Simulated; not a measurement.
**Molecular dynamics, with input and output: AlSiH4ClO2 (part 1 of 5)**

AlSiH4ClO2, computed with RKS B3LYP-D4/STO-3G.

It belongs to a series of runs on one base structure; here: dynamics from the start. Figures and captions count atoms from 1; the log counts them from 0 in places.

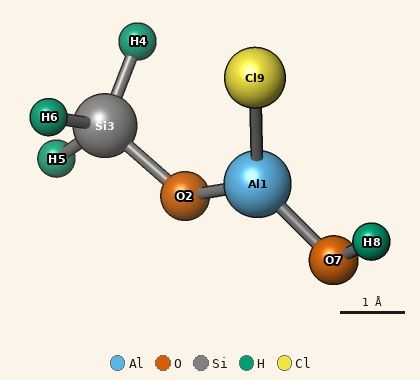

*The input geometry (ball-and-stick view, seen at a tilt; atoms are numbered from 1 in the order of the input). Sticks mark near contacts.*

Bond lengths as drawn: Al–Cl 2.10 Å, Al–O 1.67 to 1.69 Å, H–O 1.02 Å, H–Si 1.45 Å and O–Si 1.69 Å.

Input:
```yaml
crystal:
  periodic: [false, false, false]
  atoms:
    - { symbol: Al, position_ang: [0.131541, -0.268339, 0.160802] }
    - { symbol: O, position_ang: [0.071069, -0.509022, 1.809644] }
    - { symbol: Si, position_ang: [-1.358443, -0.448903, 2.715539] }
    - { symbol: H, position_ang: [-2.310852, -1.454859, 2.285993] }
    - { symbol: H, position_ang: [-0.995787, -0.704332, 4.091853] }
    - { symbol: H, position_ang: [-1.994728, 0.851686, 2.631039] }
    - { symbol: O, position_ang: [1.638752, -0.352435, -0.605863] }
    - { symbol: H, position_ang: [1.47008, -0.181366, -1.59827] }
    - { symbol: Cl, position_ang: [-1.602931, 0.134971, -0.947636] }
basis:
  gaussian: { orbitals: STO-3G }
hamiltonian:
  xc: b3lyp
  dispersion: d4
md:
  timestep: 1.0
  n_steps: 250
  ensemble: nve
  temperature: 2000.0
  initial_velocities: maxwell_boltzmann
  seed: 7387
```

Machine: 1 thread of Arm Neoverse V2, 24 GiB of memory available, shared host.

Launch command:
```bash
dft run input.yaml --threads 1 --pin off --max-ram 2048MiB --backend cpu --events-out ev --progress --plain --runs-dir out
```

What the program printed:
```
Engine: dft, aarch64-unknown-linux-gnu
Functional definition: B3LYP
  parameter a0 = 0.2
  parameter ax = 0.72
  parameter ac = 0.81
  exchange = (1 - a0 - ax)*slater_x + ax*b88_x + a0*exact_x
  correlation = (1 - ac)*vwn_rpa_c + ac*lyp_c
545 factors; integrals over basis functions are off by at most 1.8e-5 eV
mean field evaluation 1: about -30791.4815 eV, gradient 4.0e1 eV
mean field evaluation 2: about -30783.7697 eV, gradient 7.0e1 eV
mean field evaluation 4: about -30796.9574 eV, gradient 1.9e0 eV
mean field evaluation 8: about -30796.9461 eV, gradient 2.3e-2 eV
mean field -30796.94606954 eV, -1131.7668931360 hartree, gradient 4.5e-5 eV, S^2 0.000000; 0 other end points of the search recorded, 0 dependent functions left out
the calculation of the forces begins
reference -30796.94626593 eV, -1131.7669003530 hartree; 32, 32 occupied and 9, 9 virtual orbitals, 545 factors
md step     0: t =     0.00 fs  T =  2000.0 K  F+E_penalty+E_count = -30797.29900965 eV  E_kin = 1.809640 eV  conserved = -30795.48936967 eV  (21 SCF iters)
these checks for a lower state are left out or cut short: starts, cluster_reference, orbital_swaps, neighbouring_geometries, increment
545 factors; integrals over basis functions are off by at most 1.9e-5 eV
mean field evaluation 16: about -30796.7754 eV, gradient 1.0e-1 eV
mean field -30796.77550640 eV, -1131.7606250558 hartree, gradient 1.6e-5 eV, S^2 0.000000; 0 other end points of the search recorded, 0 dependent functions left out
the calculation of the forces begins
reference -30796.77570287 eV, -1131.7606322763 hartree; 32, 32 occupied and 9, 9 virtual orbitals, 545 factors
md step     1: t =     1.00 fs  T =  1831.7 K  F+E_penalty+E_count = -30797.12800501 eV  E_kin = 1.657344 eV  conserved = -30795.47066075 eV  (25 SCF iters, 5 dispersion substeps)
[... from here on the SCF iterations and repeated set-up lines of each step are left out, up to the last step ...]
md step     2: t =     2.00 fs  T =  1539.7 K  F+E_penalty+E_count = -30796.84516624 eV  E_kin = 1.393157 eV  conserved = -30795.45200934 eV  (25 SCF iters, 5 dispersion substeps)
md step     3: t =     3.00 fs  T =  1378.5 K  F+E_penalty+E_count = -30796.70609726 eV  E_kin = 1.247284 eV  conserved = -30795.45881316 eV  (25 SCF iters, 5 dispersion substeps)
md step     4: t =     4.00 fs  T =  1313.3 K  F+E_penalty+E_count = -30796.65107359 eV  E_kin = 1.188303 eV  conserved = -30795.46277046 eV  (25 SCF iters, 5 dispersion substeps)
md step     5: t =     5.00 fs  T =  1282.6 K  F+E_penalty+E_count = -30796.62092715 eV  E_kin = 1.160514 eV  conserved = -30795.46041296 eV  (26 SCF iters, 5 dispersion substeps)
md step     6: t =     6.00 fs  T =  1308.3 K  F+E_penalty+E_count = -30796.64401341 eV  E_kin = 1.183810 eV  conserved = -30795.46020339 eV  (26 SCF iters, 5 dispersion substeps)
md step     7: t =     7.00 fs  T =  1385.7 K  F+E_penalty+E_count = -30796.72002782 eV  E_kin = 1.253770 eV  conserved = -30795.46625763 eV  (25 SCF iters, 5 dispersion substeps)
md step     8: t =     8.00 fs  T =  1416.6 K  F+E_penalty+E_count = -30796.75789060 eV  E_kin = 1.281759 eV  conserved = -30795.47613135 eV  (25 SCF iters, 5 dispersion substeps)
md step     9: t =     9.00 fs  T =  1275.4 K  F+E_penalty+E_count = -30796.62858174 eV  E_kin = 1.154049 eV  conserved = -30795.47453227 eV  (25 SCF iters, 5 dispersion substeps)
md step    10: t =    10.00 fs  T =  1039.6 K  F+E_penalty+E_count = -30796.39089103 eV  E_kin = 0.940694 eV  conserved = -30795.45019724 eV  (25 SCF iters, 5 dispersion substeps)
md step    11: t =    11.00 fs  T =  1043.4 K  F+E_penalty+E_count = -30796.38841905 eV  E_kin = 0.944133 eV  conserved = -30795.44428569 eV  (25 SCF iters, 5 dispersion substeps)
md step    12: t =    12.00 fs  T =  1332.3 K  F+E_penalty+E_count = -30796.68257602 eV  E_kin = 1.205461 eV  conserved = -30795.47711492 eV  (25 SCF iters, 5 dispersion substeps)
md step    13: t =    13.00 fs  T =  1483.1 K  F+E_penalty+E_count = -30796.82948684 eV  E_kin = 1.341905 eV  conserved = -30795.48758215 eV  (25 SCF iters, 5 dispersion substeps)
md step    14: t =    14.00 fs  T =  1299.6 K  F+E_penalty+E_count = -30796.64565556 eV  E_kin = 1.175947 eV  conserved = -30795.46970832 eV  (26 SCF iters, 5 dispersion substeps)
md step    15: t =    15.00 fs  T =  1013.4 K  F+E_penalty+E_count = -30796.36889145 eV  E_kin = 0.916939 eV  conserved = -30795.45195258 eV  (25 SCF iters, 5 dispersion substeps)
md step    16: t =    16.00 fs  T =   897.9 K  F+E_penalty+E_count = -30796.26231495 eV  E_kin = 0.812427 eV  conserved = -30795.44988796 eV  (23 SCF iters, 5 dispersion substeps)
md step    17: t =    17.00 fs  T =   994.9 K  F+E_penalty+E_count = -30796.36151852 eV  E_kin = 0.900201 eV  conserved = -30795.46131746 eV  (27 SCF iters, 5 dispersion substeps)
md step    18: t =    18.00 fs  T =  1131.6 K  F+E_penalty+E_count = -30796.49715726 eV  E_kin = 1.023852 eV  conserved = -30795.47330521 eV  (26 SCF iters, 5 dispersion substeps)
md step    19: t =    19.00 fs  T =  1141.7 K  F+E_penalty+E_count = -30796.50199488 eV  E_kin = 1.033023 eV  conserved = -30795.46897157 eV  (25 SCF iters, 5 dispersion substeps)
md step    20: t =    20.00 fs  T =  1086.5 K  F+E_penalty+E_count = -30796.44358417 eV  E_kin = 0.983079 eV  conserved = -30795.46050546 eV  (25 SCF iters, 5 dispersion substeps)
md step    21: t =    21.00 fs  T =  1048.8 K  F+E_penalty+E_count = -30796.42404969 eV  E_kin = 0.949003 eV  conserved = -30795.47504672 eV  (25 SCF iters, 5 dispersion substeps)
md step    22: t =    22.00 fs  T =   905.1 K  F+E_penalty+E_count = -30796.28819838 eV  E_kin = 0.818982 eV  conserved = -30795.46921676 eV  (26 SCF iters, 5 dispersion substeps)
md step    23: t =    23.00 fs  T =   743.5 K  F+E_penalty+E_count = -30796.12149413 eV  E_kin = 0.672753 eV  conserved = -30795.44874151 eV  (26 SCF iters, 5 dispersion substeps)
md step    24: t =    24.00 fs  T =   816.0 K  F+E_penalty+E_count = -30796.19290244 eV  E_kin = 0.738301 eV  conserved = -30795.45460153 eV  (26 SCF iters, 5 dispersion substeps)
md step    25: t =    25.00 fs  T =  1056.6 K  F+E_penalty+E_count = -30796.42873990 eV  E_kin = 0.956012 eV  conserved = -30795.47272810 eV  (26 SCF iters, 5 dispersion substeps)
md step    26: t =    26.00 fs  T =  1192.0 K  F+E_penalty+E_count = -30796.55808041 eV  E_kin = 1.078554 eV  conserved = -30795.47952650 eV  (26 SCF iters, 5 dispersion substeps)
md step    27: t =    27.00 fs  T =  1084.2 K  F+E_penalty+E_count = -30796.45517341 eV  E_kin = 0.981005 eV  conserved = -30795.47416844 eV  (26 SCF iters, 5 dispersion substeps)
md step    28: t =    28.00 fs  T =   830.3 K  F+E_penalty+E_count = -30796.20641818 eV  E_kin = 0.751294 eV  conserved = -30795.45512393 eV  (26 SCF iters, 5 dispersion substeps)
md step    29: t =    29.00 fs  T =   715.4 K  F+E_penalty+E_count = -30796.09422984 eV  E_kin = 0.647306 eV  conserved = -30795.44692349 eV  (26 SCF iters, 5 dispersion substeps)
md step    30: t =    30.00 fs  T =   837.8 K  F+E_penalty+E_count = -30796.22493254 eV  E_kin = 0.758035 eV  conserved = -30795.46689734 eV  (26 SCF iters, 5 dispersion substeps)
md step    31: t =    31.00 fs  T =   954.6 K  F+E_penalty+E_count = -30796.33658521 eV  E_kin = 0.863740 eV  conserved = -30795.47284504 eV  (26 SCF iters, 5 dispersion substeps)
md step    32: t =    32.00 fs  T =   935.8 K  F+E_penalty+E_count = -30796.31359754 eV  E_kin = 0.846725 eV  conserved = -30795.46687277 eV  (26 SCF iters, 5 dispersion substeps)
md step    33: t =    33.00 fs  T =   844.4 K  F+E_penalty+E_count = -30796.22865098 eV  E_kin = 0.764021 eV  conserved = -30795.46463009 eV  (26 SCF iters, 5 dispersion substeps)
md step    34: t =    34.00 fs  T =   736.5 K  F+E_penalty+E_count = -30796.13011280 eV  E_kin = 0.666378 eV  conserved = -30795.46373469 eV  (23 SCF iters, 5 dispersion substeps)
md step    35: t =    35.00 fs  T =   656.3 K  F+E_penalty+E_count = -30796.05230945 eV  E_kin = 0.593806 eV  conserved = -30795.45850384 eV  (26 SCF iters, 5 dispersion substeps)
md step    36: t =    36.00 fs  T =   674.0 K  F+E_penalty+E_count = -30796.06967770 eV  E_kin = 0.609814 eV  conserved = -30795.45986383 eV  (26 SCF iters, 5 dispersion substeps)
md step    37: t =    37.00 fs  T =   775.6 K  F+E_penalty+E_count = -30796.16837886 eV  E_kin = 0.701797 eV  conserved = -30795.46658175 eV  (26 SCF iters, 5 dispersion substeps)
md step    38: t =    38.00 fs  T =   885.0 K  F+E_penalty+E_count = -30796.26991728 eV  E_kin = 0.800795 eV  conserved = -30795.46912265 eV  (26 SCF iters, 5 dispersion substeps)
md step    39: t =    39.00 fs  T =   924.7 K  F+E_penalty+E_count = -30796.31337080 eV  E_kin = 0.836665 eV  conserved = -30795.47670560 eV  (26 SCF iters, 5 dispersion substeps)
md step    40: t =    40.00 fs  T =   813.2 K  F+E_penalty+E_count = -30796.20273339 eV  E_kin = 0.735836 eV  conserved = -30795.46689725 eV  (26 SCF iters, 5 dispersion substeps)
md step    41: t =    41.00 fs  T =   667.3 K  F+E_penalty+E_count = -30796.05807623 eV  E_kin = 0.603777 eV  conserved = -30795.45429902 eV  (26 SCF iters, 5 dispersion substeps)
md step    42: t =    42.00 fs  T =   664.3 K  F+E_penalty+E_count = -30796.05584004 eV  E_kin = 0.601043 eV  conserved = -30795.45479686 eV  (26 SCF iters, 5 dispersion substeps)
md step    43: t =    43.00 fs  T =   816.3 K  F+E_penalty+E_count = -30796.19922029 eV  E_kin = 0.738615 eV  conserved = -30795.46060508 eV  (26 SCF iters, 5 dispersion substeps)
md step    44: t =    44.00 fs  T =  1022.1 K  F+E_penalty+E_count = -30796.39332942 eV  E_kin = 0.924846 eV  conserved = -30795.46848322 eV  (26 SCF iters, 5 dispersion substeps)
md step    45: t =    45.00 fs  T =  1138.4 K  F+E_penalty+E_count = -30796.50709114 eV  E_kin = 1.030047 eV  conserved = -30795.47704408 eV  (25 SCF iters, 5 dispersion substeps)
md step    46: t =    46.00 fs  T =  1060.4 K  F+E_penalty+E_count = -30796.43047354 eV  E_kin = 0.959480 eV  conserved = -30795.47099312 eV  (25 SCF iters, 5 dispersion substeps)
md step    47: t =    47.00 fs  T =   905.9 K  F+E_penalty+E_count = -30796.27477721 eV  E_kin = 0.819708 eV  conserved = -30795.45506881 eV  (25 SCF iters, 5 dispersion substeps)
md step    48: t =    48.00 fs  T =   892.1 K  F+E_penalty+E_count = -30796.26470947 eV  E_kin = 0.807222 eV  conserved = -30795.45748729 eV  (24 SCF iters, 5 dispersion substeps)
md step    49: t =    49.00 fs  T =  1020.5 K  F+E_penalty+E_count = -30796.38844700 eV  E_kin = 0.923334 eV  conserved = -30795.46511337 eV  (25 SCF iters, 5 dispersion substeps)
md step    50: t =    50.00 fs  T =  1154.3 K  F+E_penalty+E_count = -30796.51835318 eV  E_kin = 1.044433 eV  conserved = -30795.47391990 eV  (25 SCF iters, 5 dispersion substeps)
md step    51: t =    51.00 fs  T =  1162.8 K  F+E_penalty+E_count = -30796.52532969 eV  E_kin = 1.052140 eV  conserved = -30795.47318948 eV  (25 SCF iters, 5 dispersion substeps)
md step    52: t =    52.00 fs  T =  1056.7 K  F+E_penalty+E_count = -30796.41810603 eV  E_kin = 0.956137 eV  conserved = -30795.46196909 eV  (25 SCF iters, 5 dispersion substeps)
md step    53: t =    53.00 fs  T =   985.9 K  F+E_penalty+E_count = -30796.34861315 eV  E_kin = 0.892096 eV  conserved = -30795.45651674 eV  (22 SCF iters, 5 dispersion substeps)
md step    54: t =    54.00 fs  T =  1018.3 K  F+E_penalty+E_count = -30796.38606019 eV  E_kin = 0.921360 eV  conserved = -30795.46469996 eV  (25 SCF iters, 5 dispersion substeps)
md step    55: t =    55.00 fs  T =  1070.9 K  F+E_penalty+E_count = -30796.43217100 eV  E_kin = 0.969009 eV  conserved = -30795.46316188 eV  (25 SCF iters, 5 dispersion substeps)
md step    56: t =    56.00 fs  T =  1159.7 K  F+E_penalty+E_count = -30796.50618803 eV  E_kin = 1.049355 eV  conserved = -30795.45683253 eV  (24 SCF iters, 5 dispersion substeps)
md step    57: t =    57.00 fs  T =  1316.6 K  F+E_penalty+E_count = -30796.66260224 eV  E_kin = 1.191267 eV  conserved = -30795.47133563 eV  (24 SCF iters, 5 dispersion substeps)
md step    58: t =    58.00 fs  T =  1373.2 K  F+E_penalty+E_count = -30796.71857085 eV  E_kin = 1.242535 eV  conserved = -30795.47603597 eV  (25 SCF iters, 5 dispersion substeps)
md step    59: t =    59.00 fs  T =  1254.4 K  F+E_penalty+E_count = -30796.60300770 eV  E_kin = 1.135035 eV  conserved = -30795.46797293 eV  (25 SCF iters, 5 dispersion substeps)
md step    60: t =    60.00 fs  T =  1096.3 K  F+E_penalty+E_count = -30796.44730084 eV  E_kin = 0.991979 eV  conserved = -30795.45532175 eV  (26 SCF iters, 5 dispersion substeps)
md step    61: t =    61.00 fs  T =  1111.8 K  F+E_penalty+E_count = -30796.45421492 eV  E_kin = 1.006005 eV  conserved = -30795.44820974 eV  (26 SCF iters, 5 dispersion substeps)
md step    62: t =    62.00 fs  T =  1381.3 K  F+E_penalty+E_count = -30796.71369136 eV  E_kin = 1.249793 eV  conserved = -30795.46389857 eV  (26 SCF iters, 5 dispersion substeps)
md step    63: t =    63.00 fs  T =  1662.5 K  F+E_penalty+E_count = -30796.99071211 eV  E_kin = 1.504265 eV  conserved = -30795.48644669 eV  (26 SCF iters, 5 dispersion substeps)
md step    64: t =    64.00 fs  T =  1645.6 K  F+E_penalty+E_count = -30796.96830784 eV  E_kin = 1.488952 eV  conserved = -30795.47935627 eV  (26 SCF iters, 5 dispersion substeps)
md step    65: t =    65.00 fs  T =  1418.2 K  F+E_penalty+E_count = -30796.73789718 eV  E_kin = 1.283244 eV  conserved = -30795.45465318 eV  (25 SCF iters, 5 dispersion substeps)
md step    66: t =    66.00 fs  T =  1287.7 K  F+E_penalty+E_count = -30796.62157071 eV  E_kin = 1.165178 eV  conserved = -30795.45639271 eV  (25 SCF iters, 5 dispersion substeps)
md step    67: t =    67.00 fs  T =  1280.5 K  F+E_penalty+E_count = -30796.62418245 eV  E_kin = 1.158662 eV  conserved = -30795.46552032 eV  (26 SCF iters, 5 dispersion substeps)
md step    68: t =    68.00 fs  T =  1277.3 K  F+E_penalty+E_count = -30796.62109441 eV  E_kin = 1.155761 eV  conserved = -30795.46533323 eV  (26 SCF iters, 5 dispersion substeps)
md step    69: t =    69.00 fs  T =  1266.7 K  F+E_penalty+E_count = -30796.60721497 eV  E_kin = 1.146096 eV  conserved = -30795.46111876 eV  (26 SCF iters, 5 dispersion substeps)
md step    70: t =    70.00 fs  T =  1300.4 K  F+E_penalty+E_count = -30796.63772872 eV  E_kin = 1.176672 eV  conserved = -30795.46105672 eV  (25 SCF iters, 5 dispersion substeps)
md step    71: t =    71.00 fs  T =  1369.9 K  F+E_penalty+E_count = -30796.70777835 eV  E_kin = 1.239477 eV  conserved = -30795.46830129 eV  (22 SCF iters, 5 dispersion substeps)
md step    72: t =    72.00 fs  T =  1369.0 K  F+E_penalty+E_count = -30796.71304960 eV  E_kin = 1.238691 eV  conserved = -30795.47435862 eV  (26 SCF iters, 5 dispersion substeps)
md step    73: t =    73.00 fs  T =  1249.0 K  F+E_penalty+E_count = -30796.59046181 eV  E_kin = 1.130161 eV  conserved = -30795.46030085 eV  (26 SCF iters, 5 dispersion substeps)
md step    74: t =    74.00 fs  T =  1222.7 K  F+E_penalty+E_count = -30796.55143226 eV  E_kin = 1.106308 eV  conserved = -30795.44512380 eV  (25 SCF iters, 5 dispersion substeps)
md step    75: t =    75.00 fs  T =  1440.5 K  F+E_penalty+E_count = -30796.77399765 eV  E_kin = 1.303421 eV  conserved = -30795.47057647 eV  (25 SCF iters, 5 dispersion substeps)
md step    76: t =    76.00 fs  T =  1588.1 K  F+E_penalty+E_count = -30796.92512489 eV  E_kin = 1.436903 eV  conserved = -30795.48822197 eV  (26 SCF iters, 5 dispersion substeps)
md step    77: t =    77.00 fs  T =  1408.6 K  F+E_penalty+E_count = -30796.74804306 eV  E_kin = 1.274570 eV  conserved = -30795.47347346 eV  (26 SCF iters, 5 dispersion substeps)
md step    78: t =    78.00 fs  T =  1098.1 K  F+E_penalty+E_count = -30796.44496627 eV  E_kin = 0.993578 eV  conserved = -30795.45138873 eV  (26 SCF iters, 5 dispersion substeps)
md step    79: t =    79.00 fs  T =   978.2 K  F+E_penalty+E_count = -30796.33461456 eV  E_kin = 0.885069 eV  conserved = -30795.44954601 eV  (26 SCF iters, 5 dispersion substeps)
md step    80: t =    80.00 fs  T =  1085.9 K  F+E_penalty+E_count = -30796.44848056 eV  E_kin = 0.982542 eV  conserved = -30795.46593813 eV  (26 SCF iters, 5 dispersion substeps)
md step    81: t =    81.00 fs  T =  1182.9 K  F+E_penalty+E_count = -30796.54787460 eV  E_kin = 1.070325 eV  conserved = -30795.47754987 eV  (26 SCF iters, 5 dispersion substeps)
md step    82: t =    82.00 fs  T =  1105.0 K  F+E_penalty+E_count = -30796.46634298 eV  E_kin = 0.999788 eV  conserved = -30795.46655523 eV  (26 SCF iters, 5 dispersion substeps)
md step    83: t =    83.00 fs  T =   997.0 K  F+E_penalty+E_count = -30796.35691643 eV  E_kin = 0.902077 eV  conserved = -30795.45483920 eV  (26 SCF iters, 5 dispersion substeps)
md step    84: t =    84.00 fs  T =   988.8 K  F+E_penalty+E_count = -30796.36496890 eV  E_kin = 0.894703 eV  conserved = -30795.47026617 eV  (26 SCF iters, 5 dispersion substeps)
md step    85: t =    85.00 fs  T =   928.8 K  F+E_penalty+E_count = -30796.31013264 eV  E_kin = 0.840390 eV  conserved = -30795.46974310 eV  (26 SCF iters, 5 dispersion substeps)
md step    86: t =    86.00 fs  T =   816.7 K  F+E_penalty+E_count = -30796.19268926 eV  E_kin = 0.738996 eV  conserved = -30795.45369286 eV  (26 SCF iters, 5 dispersion substeps)
md step    87: t =    87.00 fs  T =   860.4 K  F+E_penalty+E_count = -30796.23006926 eV  E_kin = 0.778517 eV  conserved = -30795.45155191 eV  (26 SCF iters, 5 dispersion substeps)
md step    88: t =    88.00 fs  T =  1088.4 K  F+E_penalty+E_count = -30796.45260209 eV  E_kin = 0.984830 eV  conserved = -30795.46777215 eV  (25 SCF iters, 5 dispersion substeps)
md step    89: t =    89.00 fs  T =  1267.6 K  F+E_penalty+E_count = -30796.62852133 eV  E_kin = 1.146917 eV  conserved = -30795.48160454 eV  (22 SCF iters, 5 dispersion substeps)
md step    90: t =    90.00 fs  T =  1191.6 K  F+E_penalty+E_count = -30796.55486277 eV  E_kin = 1.078144 eV  conserved = -30795.47671912 eV  (26 SCF iters, 5 dispersion substeps)
md step    91: t =    91.00 fs  T =   953.8 K  F+E_penalty+E_count = -30796.31591966 eV  E_kin = 0.863020 eV  conserved = -30795.45289963 eV  (26 SCF iters, 5 dispersion substeps)
md step    92: t =    92.00 fs  T =   885.4 K  F+E_penalty+E_count = -30796.24950272 eV  E_kin = 0.801153 eV  conserved = -30795.44834928 eV  (26 SCF iters, 5 dispersion substeps)
md step    93: t =    93.00 fs  T =  1043.1 K  F+E_penalty+E_count = -30796.41563200 eV  E_kin = 0.943782 eV  conserved = -30795.47184989 eV  (26 SCF iters, 5 dispersion substeps)
md step    94: t =    94.00 fs  T =  1131.7 K  F+E_penalty+E_count = -30796.49947842 eV  E_kin = 1.023976 eV  conserved = -30795.47550222 eV  (26 SCF iters, 5 dispersion substeps)
md step    95: t =    95.00 fs  T =  1046.5 K  F+E_penalty+E_count = -30796.41220028 eV  E_kin = 0.946853 eV  conserved = -30795.46534726 eV  (26 SCF iters, 5 dispersion substeps)
md step    96: t =    96.00 fs  T =   913.2 K  F+E_penalty+E_count = -30796.28578823 eV  E_kin = 0.826276 eV  conserved = -30795.45951206 eV  (27 SCF iters, 5 dispersion substeps)
md step    97: t =    97.00 fs  T =   835.3 K  F+E_penalty+E_count = -30796.21516417 eV  E_kin = 0.755769 eV  conserved = -30795.45939529 eV  (27 SCF iters, 5 dispersion substeps)
md step    98: t =    98.00 fs  T =   831.4 K  F+E_penalty+E_count = -30796.21292201 eV  E_kin = 0.752238 eV  conserved = -30795.46068428 eV  (26 SCF iters, 5 dispersion substeps)
md step    99: t =    99.00 fs  T =   883.3 K  F+E_penalty+E_count = -30796.26207605 eV  E_kin = 0.799216 eV  conserved = -30795.46286011 eV  (26 SCF iters, 5 dispersion substeps)
md step   100: t =   100.00 fs  T =   970.0 K  F+E_penalty+E_count = -30796.34023169 eV  E_kin = 0.877707 eV  conserved = -30795.46252475 eV  (26 SCF iters, 5 dispersion substeps)
md step   101: t =   101.00 fs  T =  1094.2 K  F+E_penalty+E_count = -30796.45773024 eV  E_kin = 0.990083 eV  conserved = -30795.46764676 eV  (26 SCF iters, 5 dispersion substeps)
md step   102: t =   102.00 fs  T =  1158.6 K  F+E_penalty+E_count = -30796.53000243 eV  E_kin = 1.048312 eV  conserved = -30795.48169073 eV  (26 SCF iters, 5 dispersion substeps)
md step   103: t =   103.00 fs  T =  1014.9 K  F+E_penalty+E_count = -30796.38732323 eV  E_kin = 0.918262 eV  conserved = -30795.46906141 eV  (26 SCF iters, 5 dispersion substeps)
md step   104: t =   104.00 fs  T =   820.0 K  F+E_penalty+E_count = -30796.19332122 eV  E_kin = 0.741934 eV  conserved = -30795.45138754 eV  (26 SCF iters, 5 dispersion substeps)
```

The B3LYP-D4/STO-3G dynamics run behind this (9 atoms in its input) took 8.8 min (wall time) on one thread of Arm Neoverse V2. The machine was shared, so the time is rough. The program was a development build.
